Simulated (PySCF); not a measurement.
## Electronic structure of C$_{5}$H$_{3}$ClFO (SMILES [H]/[C]=C1/OC(Cl)=C[C@H]1F) (doublet) in real space

Input file:

```
{"job": {"kind": "epr", "basis": "pcH-1"}, "charge": 0, "multiplicity": 2}
C     -2.050493    -0.808923     0.574226
C     -0.820700    -0.510566     0.321856
O      0.255775    -1.354433     0.533477
C      1.377103    -0.700469     0.144674
Cl     2.823833    -1.562109     0.333972
C      1.185618     0.539590    -0.306411
C     -0.281889     0.821884    -0.271012
F     -0.815619     1.043900    -1.522413
H     -3.017582    -0.381517     0.508357
H      1.920299     1.224106    -0.674919
H     -0.570920     1.691208     0.332230
```

Run with:

```sh
OMP_NUM_THREADS=1 python probes_run.py task.json out
```

Geometry: GFN2-xTB.

The calculation used PySCF 2.14.0, density-fitted response routines, UKS B3LYP, pcH-1 on C Cl F H O, non-relativistic, mean-field spin-orbit, GIAO.

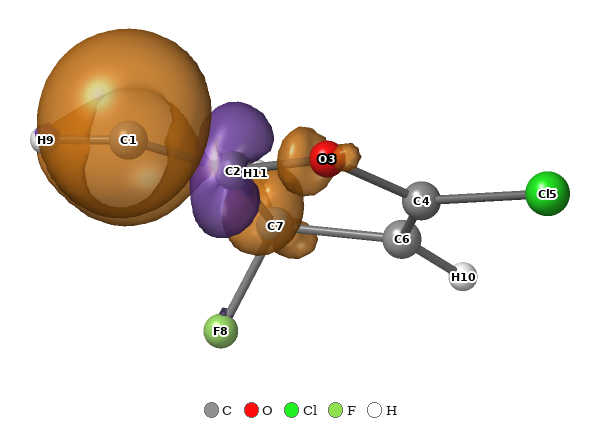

Figure 1. Isosurfaces of the spin density (α minus β) at +0.03 (orange) and −0.03 e/Å³ (purple), seen at an oblique angle.

Describe the spin distribution.

Answer. The unpaired spin (1 electron) lies mostly on C1 (about 0.8), in electrons by Hirshfeld's partition.

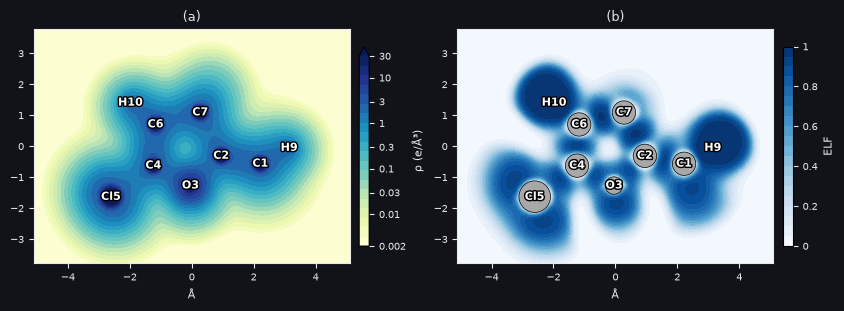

Figure 2. (a) total electron density; (b) electron localisation function on the plane of atoms C7, C6 and H10. Grey discs cover the atomic cores in the ELF map.

What do the fields say about this system?

Answer. The section cuts through C, O, Cl and H sites. C–C (1.29 Å): ρ at the midpoint is about 2.5 e/Å³; the ELF peaks at about 0.90 between the atoms; a multiple bond. C–O (1.36 Å): ρ at the midpoint is about 2.4 e/Å³, with its minimum of 2 e/Å³ about 0.5 Å from C; the ELF peaks at about 0.90 between the atoms (a shared but strongly polarised pair). C–Cl (1.69 Å): the density is about 1.6 e/Å³ at the midpoint; the ELF peaks at about 0.90 between the atoms, as expected for a covalent bond. C–H (1.06 Å): the density is about 2.1 e/Å³ at the midpoint; the ELF climbs to about 1 towards the hydrogen, as it does in any bond to H (an ordinary covalent bond to hydrogen). C–C (1.33 Å): ρ at the midpoint is about 2.3 e/Å³; the ELF peaks at about 0.95 between the atoms: a short, multiple covalent bond. The ELF also peaks beside Cl5 and O3, away from the bonds: non-bonding electrons, paired or unpaired.

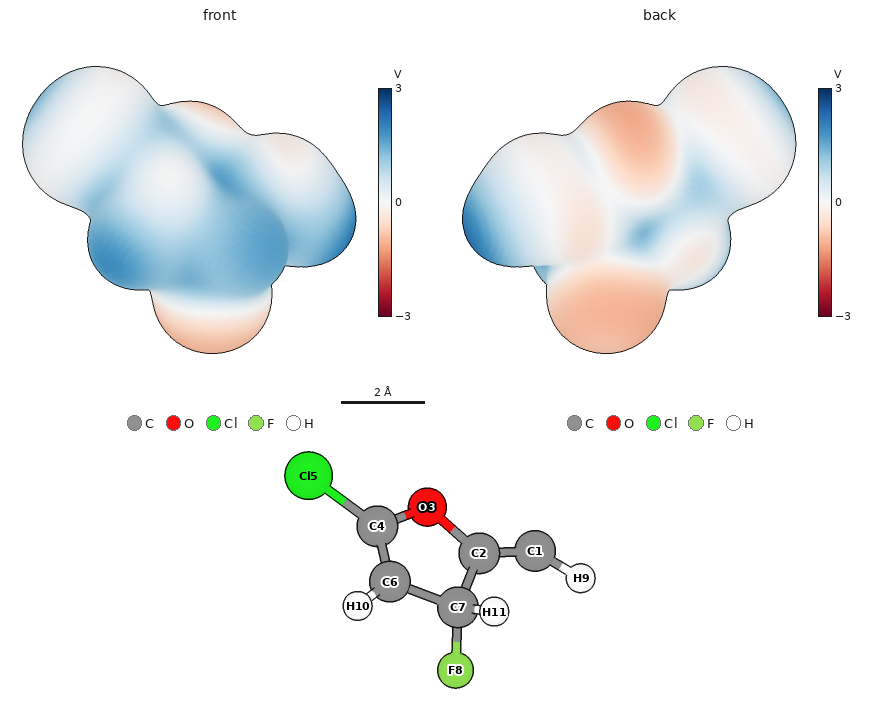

Figure 3. The molecular electrostatic potential painted on the density surface at 0.004 e/bohr³, seen from the front and from behind; red is negative and blue positive. The bare structure is drawn below in the same view.

Which sites attract a positive test charge, and which a negative one?

Answer. A positive charge is drawn to the negative regions and a negative charge to the positive ones. The most negative region (about −1.1 V) lies over O3 and F8, the most positive (about +2.1 V) over H9. Cl5 shows a σ-hole: about +1.4 V at the tip opposite its bond, against about 0.0 V on its flanks.

Cost: the PySCF run behind this (11 atoms in its input) took 55 s of wall time on one thread of Arm Neoverse V2, with a peak memory of 0.86 GiB. The host was shared with other jobs, which can slow a run.
